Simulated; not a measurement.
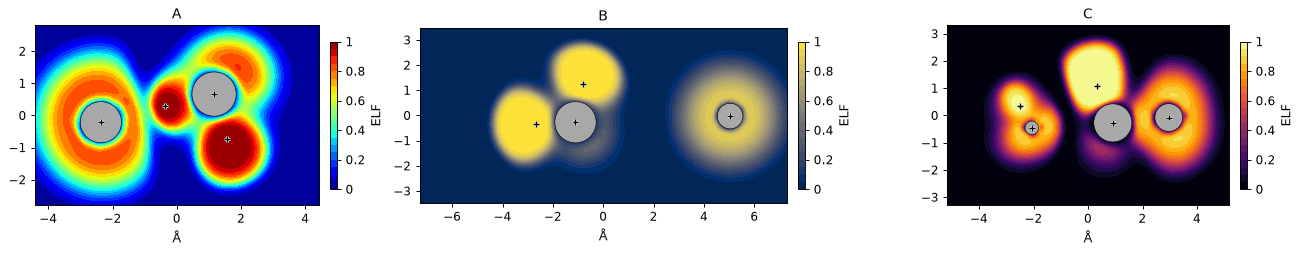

The ELF of 3 systems, each on a plane through atoms (crosses mark nuclei in the plane; grey discs cover the cores).

Level of theory: RKS PBE0-D4/def2-TZVPPD.

System 1: Cl···GeH₄ (SMILES [Cl-].[GeH4]) (charge −1), the plane of atoms H4, Ge2 and H5. Geometry: rigid move from PBE0-D4/def2-TZVPD.

```xyz
6

Cl   -0.8523    0.1298   -2.5002
Ge    1.1279   -0.1720    3.3084
H     2.1106    0.7929    2.6422
H    -0.2994    0.3620    3.4424
H     1.6386   -0.2474    4.8075
H     1.2247   -1.6191    2.8211
```

System 2: Br···H₂Se (SMILES [Br-].[SeH2]) (charge −1), the molecular plane. Geometry: PBE0-D4/def2-TZVPD.

```xyz
4

Br    0.5764   -0.7167   -2.1872
Se    0.0338   -0.0331    1.3367
H    -0.8773    1.0769    1.0364
H     0.2671   -0.3271   -0.1859
```

System 3: HF···ClH₃Si (SMILES F.[SiH3]Cl), the plane of atoms Cl4, Si3 and H7. Geometry: PBE0-D4/def2-TZVP.

| atom | x (Å) | y (Å) | z (Å) |
| --- | --- | --- | --- |
| F | -0.2647 | -0.1622 | -2.1564 |
| H | 0.3106 | -0.7835 | -2.5199 |
| Si | -0.0280 | 0.1788 | 0.7913 |
| Cl | 0.1915 | 0.3708 | 2.8329 |
| H | 0.1427 | 1.5187 | 0.1916 |
| H | -1.3766 | -0.3690 | 0.5339 |
| H | 1.0247 | -0.7536 | 0.3265 |

> Which map belongs to which system?

Panel A is system 2, Br···H₂Se: the plane holds Br, Se and H. Br1···H4 (2.06 Å): the ELF climbs to about 1 towards the hydrogen, whose own shell it is. Panel B is system 1, Cl···GeH₄: the plane holds Cl, Ge and H. Ge–H (1.53 Å): the ELF climbs to about 1 towards the hydrogen. Panel C is system 3, HF···ClH₃Si: the plane holds F, H, Si and Cl. Si3···F1 (2.98 Å): the ELF dips to about 0 between them.

Timing: 3 timed runs behind this (PBE0-D4/def2-TZVPPD; inputs of 4 to 7 atoms) took 1.7 to 3.2 s of wall time each, on 2 threads of Arm Neoverse V1 or Arm Neoverse V2. Launch command: `dft run in.yaml --threads 2 --pin off --events-out ev --progress --plain --max-ram 5222MiB`. The hosts were shared, and the program was a development build.
